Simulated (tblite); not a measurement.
**Geometry relaxation, with input and output: C$_{2}$H$_{8}$OSi$_{2}$ (part 1 of 2)**

- system: C$_{2}$H$_{8}$OSi$_{2}$, multiplicity 3
- method: GFN2-xTB geometry optimisation, gas phase (tblite 0.8.0)

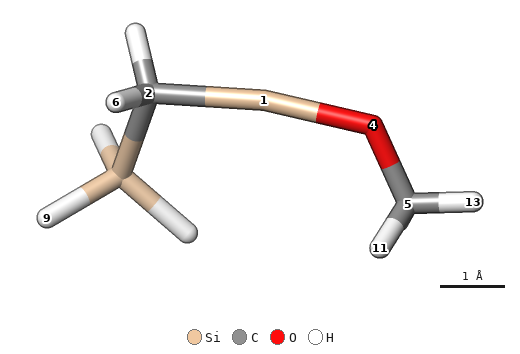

Fig. 1: The starting structure (stick view, seen at a tilt; atoms are numbered from 1 in the order of the input). Bond lengths as drawn: C–H 1.03 to 1.05 Å, C–O 1.38 Å, C–Si 1.85 to 1.86 Å, H–Si 1.40 to 1.43 Å and O–Si 1.77 Å.

## Input file
```
{"job": {"kind": "relax", "xc": "GFN2-xTB", "basis": "xTB"}, "charge": 0, "multiplicity": 3}
Si     0.102559     0.613507     0.147802
C     -0.752508     1.105298     1.715819
Si    -2.432764     0.313715     1.745586
O      0.710256    -0.089823    -1.360651
C      0.296277    -1.283679    -1.909107
H     -0.194653     0.790780     2.538628
H     -0.830127     2.135610     1.752706
H     -3.393296     1.317835     1.553940
H     -2.623710    -0.282296     3.027830
H     -2.508989    -0.680606     0.745411
H      0.474763    -2.059833    -1.234077
H     -0.717059    -1.237609    -2.115495
H      0.822571    -1.476496    -2.793083
```

The first line tells a small driver script what to run in tblite; the rest is the geometry in Å.

Machine: 1 CPU thread, shared host.

Command:
```bash
OMP_NUM_THREADS=1 python <driver script> task.json out
```

## Log
```
step      E/eV     max force
  0    -427.96876    3.420
  1    -428.38128    2.190
  2    -428.56812    1.658
  3    -428.66016    1.519
  4    -428.77326    0.695
  5    -428.80756    0.401
  6    -428.84838    0.506
  7    -428.87750    0.554
  8    -428.90444    0.330
  9    -428.91790    0.283
 10    -428.93064    0.326
 11    -428.95189    0.450
 12    -428.98003    0.503
 13    -429.00624    0.489
 14    -429.03127    0.413
 15    -429.05277    0.425
 16    -429.07614    0.464
 17    -429.10241    0.456
 18    -429.12048    0.426
 19    -429.13023    0.281
 20    -429.13580    0.235
 21    -429.14081    0.255
 22    -429.14588    0.217
 23    -429.15162    0.147
 24    -429.15348    0.123
 25    -429.15576    0.098
 26    -429.15726    0.111
 27    -429.15999    0.129
 28    -429.16400    0.186
 29    -429.16953    0.236
 30    -429.17456    0.203
 31    -429.17817    0.123
 32    -429.18054    0.127
 33    -429.18259    0.136
 34    -429.18448    0.109
 35    -429.18594    0.103
 36    -429.18717    0.104
 37    -429.18836    0.071
 38    -429.18946    0.072
 39    -429.19042    0.078
 40    -429.19141    0.105
 41    -429.19263    0.098
 42    -429.19391    0.086
 43    -429.19477    0.058
 44    -429.19519    0.052
 45    -429.19549    0.057
 46    -429.19592    0.055
 47    -429.19649    0.056
 48    -429.19691    0.050
 49    -429.19714    0.037
 50    -429.19734    0.036
 51    -429.19765    0.049
 52    -429.19813    0.067
 53    -429.19873    0.077
 54    -429.19935    0.067
 55    -429.20004    0.079
 56    -429.20102    0.078
 57    -429.20231    0.106
 58    -429.20364    0.110
 59    -429.20482    0.090
 60    -429.20611    0.093
 61    -429.20812    0.138
 62    -429.21071    0.158
 63    -429.21283    0.110
 64    -429.21386    0.074
 65    -429.21393    0.077
 66    -429.21450    0.058
 67    -429.21482    0.048
 68    -429.21547    0.041
 69    -429.21571    0.036
 70    -429.21587    0.036
 71    -429.21600    0.030
 72    -429.21613    0.024
 73    -429.21621    0.021
 74    -429.21627    0.020
 75    -429.21633    0.021
 76    -429.21640    0.023
 77    -429.21651    0.027
 78    -429.21662    0.029
 79    -429.21674    0.029
 80    -429.21692    0.039
 81    -429.21721    0.046
 82    -429.21771    0.045
 83    -429.21837    0.057
 84    -429.21899    0.057
 85    -429.21960    0.059
 86    -429.22027    0.076
 87    -429.22076    0.108
 88    -429.22146    0.095
 89    -429.22249    0.095
 90    -429.22401    0.089
 91    -429.22576    0.096
 92    -429.22721    0.069
 93    -429.22843    0.070
 94    -429.22913    0.113
 95    -429.22974    0.083
 96    -429.23028    0.064
 97    -429.23106    0.063
 98    -429.23144    0.058
 99    -429.23223    0.053
100    -429.23277    0.054
101    -429.23327    0.060
102    -429.23367    0.053
103    -429.23402    0.047
104    -429.23431    0.039
105    -429.23448    0.060
106    -429.23473    0.041
107    -429.23496    0.029
108    -429.23540    0.041
109    -429.23567    0.042
110    -429.23596    0.044
111    -429.23624    0.038
112    -429.23648    0.054
113    -429.23684    0.041
114    -429.23734    0.057
115    -429.23781    0.055
116    -429.23814    0.071
117    -429.23861    0.061
118    -429.23923    0.109
119    -429.24038    0.077
120    -429.24176    0.067
121    -429.24403    0.169
122    -429.24613    0.138
123    -429.24865    0.184
124    -429.25239    0.174
125    -429.25651    0.238
126    -429.25988    0.250
127    -429.26437    0.211
128    -429.27167    0.130
129    -429.27814    0.246
130    -429.28253    0.188
131    -429.28600    0.145
132    -429.29139    0.208
133    -429.29382    0.128
134    -429.29582    0.078
135    -429.29786    0.108
136    -429.29799    0.117
137    -429.29955    0.071
138    -429.30028    0.058
139    -429.30131    0.048
140    -429.30156    0.037
141    -429.30174    0.031
142    -429.30186    0.034
143    -429.30197    0.032
144    -429.30203    0.023
145    -429.30208    0.015
146    -429.30213    0.020
147    -429.30218    0.019
148    -429.30221    0.012
149    -429.30223    0.011
150    -429.30224    0.010
151    -429.30225    0.009
152    -429.30226    0.007
```

## Trajectory as extended XYZ (Å, eV, eV/Å), 27 frames, from step=0 to step=152
```
13
Properties=species:S:1:pos:R:3:forces:R:3 step=0 energy=-427.96876
Si    0.1026    0.6135    0.1478    2.4650   0.1250  -2.3670
C    -0.7525    1.1053    1.7158   -0.9030  -1.0580  -0.1250
Si   -2.4328    0.3137    1.7456   -0.0890  -0.1080   0.6660
O     0.7103   -0.0898   -1.3607   -0.6260   0.8760   1.2340
C     0.2963   -1.2837   -1.9091    0.6580   0.7260   0.3760
H    -0.1947    0.7908    2.5386    0.9400  -0.4450   1.3910
H    -0.8301    2.1356    1.7527   -0.0980   1.9980   0.0560
H    -3.3933    1.3178    1.5539   -1.0330   0.9410  -0.2910
H    -2.6237   -0.2823    3.0278   -0.1650  -0.4300   0.7130
H    -2.5090   -0.6806    0.7454   -0.1260  -0.9360  -0.8950
H     0.4748   -2.0598   -1.2341    0.3160  -1.5590   1.2040
H    -0.7171   -1.2376   -2.1155   -2.2720  -0.0080  -0.5610
H     0.8226   -1.4765   -2.7931    0.9310  -0.1210  -1.4000
13
Properties=species:S:1:pos:R:3:forces:R:3 step=6 energy=-428.84838
Si    0.3971    0.7773    0.0943    0.1650  -0.2000  -0.0490
C    -0.7355    1.0873    1.6987   -0.0170  -0.1790  -0.3340
Si   -2.4861    0.2964    1.7648    0.2690   0.0650  -0.0420
O     0.6187   -0.0810   -1.3309   -0.2200   0.3160   0.3270
C     0.2696   -1.3137   -1.9014    0.0720   0.4190   0.2650
H    -0.1593    0.7842    2.5743   -0.0260  -0.0390  -0.1060
H    -0.8202    2.1704    1.7565   -0.0190   0.0060   0.0420
H    -3.4825    1.3639    1.5258    0.1440  -0.3070   0.0390
H    -2.6598   -0.3363    3.0966   -0.0390   0.1460  -0.3500
H    -2.5374   -0.7386    0.7052   -0.0980   0.1400   0.2000
H     0.4785   -2.1281   -1.2073   -0.0660  -0.1330  -0.0010
H    -0.7902   -1.2745   -2.1496   -0.1320  -0.2580  -0.0700
H     0.8603   -1.4408   -2.8117   -0.0320   0.0230   0.0810
13
Properties=species:S:1:pos:R:3:forces:R:3 step=12 energy=-428.98003
Si    0.5565    0.7587    0.1564    0.1070  -0.1710   0.1200
C    -0.6756    1.0822    1.6178   -0.2150   0.0810   0.4330
Si   -2.4172    0.3021    1.7202   -0.1590  -0.1710  -0.3130
O     0.4546   -0.0020   -1.2888   -0.2490  -0.0660  -0.2450
C     0.2386   -1.2707   -1.8408   -0.1950  -0.3330  -0.2190
H    -0.1514    0.7412    2.5183   -0.0190   0.1950  -0.1070
H    -0.8202    2.1659    1.7377    0.2390  -0.2600  -0.0970
H    -3.4755    1.2931    1.5194    0.0740   0.0960  -0.0880
H    -2.6759   -0.3067    3.0238    0.1390  -0.0160   0.1100
H    -2.5891   -0.7557    0.7177    0.0850   0.0150  -0.0360
H     0.4614   -2.1250   -1.1735    0.0190   0.5030  -0.0200
H    -0.8214   -1.3538   -2.1498    0.3410   0.0530   0.1340
H     0.8683   -1.3629   -2.7430   -0.1660   0.0740   0.3270
13
Properties=species:S:1:pos:R:3:forces:R:3 step=18 energy=-429.12048
Si    0.6096    0.5813    0.2276   -0.1640   0.0680   0.0350
C    -0.6777    1.0458    1.6231    0.4120  -0.0130  -0.1040
Si   -2.4175    0.2623    1.6394    0.1500   0.0870   0.1200
O     0.2409    0.0743   -1.2963   -0.0140   0.1270   0.1270
C     0.1838   -1.2259   -1.8080   -0.0330   0.0650   0.0290
H    -0.1338    0.7664    2.5219   -0.1390  -0.0670   0.2020
H    -0.7370    2.1337    1.6747   -0.1200  -0.0370  -0.1750
H    -3.4311    1.2961    1.4575   -0.0340   0.0750  -0.1540
H    -2.6076   -0.2814    2.9829   -0.0230  -0.1390   0.0650
H    -2.5808   -0.8045    0.6546    0.0540  -0.0030  -0.0640
H     0.4793   -1.9708   -1.0705   -0.0350  -0.0740   0.1150
H    -0.8374   -1.4142   -2.1355   -0.0750  -0.1160  -0.0640
H     0.8627   -1.2967   -2.6561    0.0210   0.0280  -0.1320
13
Properties=species:S:1:pos:R:3:forces:R:3 step=24 energy=-429.15348
Si    0.6198    0.5633    0.2383   -0.0220   0.0040  -0.0230
C    -0.6396    1.0269    1.6296   -0.0550  -0.0090  -0.0010
Si   -2.3921    0.2646    1.6363   -0.0240  -0.0330   0.0460
O     0.1767    0.0922   -1.2795   -0.0350   0.0050   0.0850
C     0.1623   -1.2102   -1.7949   -0.0170   0.0400   0.0310
H    -0.1557    0.7722    2.5704    0.0520   0.0620   0.0050
H    -0.7329    2.1111    1.6180    0.0010   0.0470   0.0270
H    -3.4064    1.3007    1.4020    0.1010  -0.0400  -0.0320
H    -2.5950   -0.3080    2.9759   -0.0220  -0.0020  -0.0930
H    -2.5565   -0.7960    0.6405    0.0620   0.0060  -0.0240
H     0.4668   -1.9343   -1.0400    0.0120  -0.1200   0.0200
H    -0.8424   -1.4505   -2.1409   -0.1060   0.0130  -0.0040
H     0.8483   -1.2655   -2.6405    0.0530   0.0290  -0.0370
13
Properties=species:S:1:pos:R:3:forces:R:3 step=30 energy=-429.17456
Si    0.6224    0.5683    0.2618    0.0530  -0.0550  -0.0370
C    -0.6243    1.0393    1.6506    0.0380   0.0810   0.0670
Si   -2.3524    0.2358    1.6213    0.0350   0.0190  -0.0980
O     0.0741    0.0709   -1.2098    0.0490  -0.0800   0.0580
C     0.1226   -1.2122   -1.7701   -0.0500   0.0300   0.0110
H    -0.1280    0.8339    2.5970    0.0010   0.0120   0.0040
H    -0.7394    2.1210    1.5981   -0.0350   0.0250   0.0600
H    -3.3186    1.2898    1.3193   -0.0770   0.0250   0.0130
H    -2.6225   -0.3588    2.9313   -0.0030  -0.0120   0.0070
H    -2.4739   -0.7985    0.5964    0.0580  -0.0700  -0.0280
H     0.4417   -1.9717   -1.0444   -0.0640   0.1290  -0.0950
H    -0.8833   -1.4540   -2.1313    0.1690  -0.0440  -0.0430
H     0.8350   -1.1975   -2.6048   -0.1760  -0.0590   0.0810
13
Properties=species:S:1:pos:R:3:forces:R:3 step=36 energy=-429.18717
Si    0.6464    0.5543    0.2860   -0.0260   0.0420   0.0910
C    -0.6034    1.0619    1.6676    0.0120   0.0010  -0.0030
Si   -2.3166    0.2224    1.5850    0.0340   0.0240  -0.0420
O     0.0026    0.0518   -1.1440   -0.0210  -0.0120  -0.0600
C     0.0839   -1.2026   -1.7467    0.0100  -0.0780  -0.0330
H    -0.1077    0.8738    2.6180   -0.0560   0.0140  -0.0050
H    -0.7467    2.1410    1.6011    0.0570  -0.0350   0.0210
H    -3.2825    1.2759    1.2700   -0.0610  -0.0190  -0.0090
H    -2.6340   -0.3838    2.8807    0.0310   0.0030   0.0030
H    -2.4003   -0.8213    0.5619    0.0630   0.0040   0.0050
H     0.4120   -1.9744   -1.0452   -0.0170   0.0040   0.0050
H    -0.8964   -1.4747   -2.1438   -0.0340   0.0500   0.0270
H     0.7962   -1.1579   -2.5752    0.0090   0.0030   0.0000
13
Properties=species:S:1:pos:R:3:forces:R:3 step=42 energy=-429.19391
Si    0.6383    0.5515    0.3022    0.0200  -0.0260  -0.0550
C    -0.6003    1.0772    1.6827   -0.0230  -0.0010  -0.0310
Si   -2.3034    0.2309    1.5612   -0.0450  -0.0360   0.0630
O    -0.0043    0.0426   -1.1330    0.0410   0.0300   0.0470
C     0.0690   -1.2100   -1.7464    0.0060   0.0690   0.0290
H    -0.1293    0.8884    2.6434    0.0220  -0.0490   0.0090
H    -0.7270    2.1551    1.6184   -0.0030   0.0710  -0.0170
H    -3.3058    1.2536    1.2484    0.0140  -0.0510  -0.0310
H    -2.6153   -0.3872    2.8551    0.0100   0.0150  -0.0170
H    -2.3241   -0.8266    0.5495    0.0090   0.0300  -0.0150
H     0.3903   -1.9860   -1.0493   -0.0080  -0.0410   0.0200
H    -0.9154   -1.4615   -2.1422   -0.0580  -0.0070   0.0000
H     0.7806   -1.1616   -2.5747    0.0150  -0.0050  -0.0020
13
Properties=species:S:1:pos:R:3:forces:R:3 step=48 energy=-429.19691
Si    0.6472    0.5509    0.3113    0.0100  -0.0010  -0.0110
C    -0.6003    1.0891    1.6811    0.0110  -0.0100   0.0150
Si   -2.2963    0.2263    1.5575    0.0150   0.0120  -0.0300
O    -0.0030    0.0425   -1.1172    0.0060   0.0160  -0.0170
C     0.0559   -1.2061   -1.7378   -0.0060   0.0000   0.0140
H    -0.1322    0.8830    2.6413    0.0030   0.0300  -0.0060
H    -0.7178    2.1709    1.6206   -0.0130  -0.0420   0.0050
H    -3.3131    1.2233    1.2202   -0.0080  -0.0020  -0.0100
H    -2.6086   -0.3913    2.8487    0.0020  -0.0070   0.0080
H    -2.2856   -0.8202    0.5354   -0.0060  -0.0170   0.0020
H     0.3697   -1.9931   -1.0470   -0.0170   0.0020   0.0090
H    -0.9335   -1.4496   -2.1343    0.0270   0.0370   0.0190
H     0.7708   -1.1592   -2.5645   -0.0240  -0.0170   0.0020
13
Properties=species:S:1:pos:R:3:forces:R:3 step=54 energy=-429.19935
Si    0.6645    0.5507    0.3166    0.0010   0.0310   0.0350
C    -0.5935    1.0839    1.6794   -0.0010   0.0160   0.0040
Si   -2.2883    0.2198    1.5443    0.0140  -0.0250  -0.0050
O     0.0150    0.0594   -1.1158    0.0420  -0.0020  -0.0080
C     0.0449   -1.1973   -1.7213   -0.0330   0.0060  -0.0340
H    -0.1262    0.8906    2.6419   -0.0120  -0.0170   0.0150
H    -0.7193    2.1634    1.6178   -0.0070   0.0200  -0.0270
H    -3.3246    1.1910    1.1851    0.0380   0.0090   0.0160
H    -2.5957   -0.3923    2.8407   -0.0110   0.0000  -0.0200
H    -2.2617   -0.8278    0.5240   -0.0030  -0.0390   0.0060
H     0.3373   -1.9886   -1.0243   -0.0070   0.0520  -0.0300
H    -0.9490   -1.4131   -2.1160   -0.0620  -0.0200   0.0150
H     0.7499   -1.1733   -2.5569    0.0410  -0.0310   0.0330
13
Properties=species:S:1:pos:R:3:forces:R:3 step=60 energy=-429.20611
Si    0.7004    0.5668    0.3372    0.0290  -0.0270  -0.0200
C    -0.5833    1.0819    1.6814   -0.0180   0.0030  -0.0750
Si   -2.2587    0.1875    1.5082   -0.0270  -0.0500   0.0560
O     0.1021    0.1029   -1.1245   -0.0130   0.0190  -0.0350
C     0.0066   -1.1691   -1.6967    0.0590   0.0000   0.0400
H    -0.1211    0.9079    2.6504   -0.0640  -0.0080   0.0000
H    -0.7376    2.1551    1.5990    0.0120   0.0710   0.0180
H    -3.3151    1.1246    1.1149    0.0680   0.0230   0.0110
H    -2.5785   -0.4005    2.8122   -0.0210  -0.0250  -0.0190
H    -2.2092   -0.8787    0.5056    0.0280  -0.0150   0.0280
H     0.2484   -1.9565   -0.9814   -0.0200  -0.0510   0.0750
H    -1.0121   -1.3192   -2.0614    0.0290   0.0400  -0.0300
H     0.7115   -1.2365   -2.5295   -0.0620   0.0200  -0.0480
13
Properties=species:S:1:pos:R:3:forces:R:3 step=66 energy=-429.21450
Si    0.7330    0.5804    0.3529    0.0040  -0.0160  -0.0150
C    -0.5828    1.0927    1.6700   -0.0010  -0.0010   0.0100
Si   -2.2272    0.1431    1.4865    0.0060   0.0490  -0.0300
O     0.1928    0.1324   -1.1360   -0.0010  -0.0210   0.0210
C    -0.0239   -1.1457   -1.6654   -0.0150   0.0110  -0.0140
H    -0.1428    0.9299    2.6524   -0.0090   0.0060  -0.0410
H    -0.7569    2.1660    1.5854    0.0030  -0.0430  -0.0120
H    -3.2663    1.0735    1.0460   -0.0230   0.0220  -0.0020
H    -2.5799   -0.4328    2.7839   -0.0120  -0.0330   0.0220
H    -2.1348   -0.9353    0.4996    0.0260  -0.0170   0.0410
H     0.1508   -1.9336   -0.9276    0.0100   0.0310  -0.0170
H    -1.0567   -1.2104   -2.0174    0.0080   0.0190   0.0110
H     0.6482   -1.2938   -2.5148    0.0030  -0.0050   0.0270
```
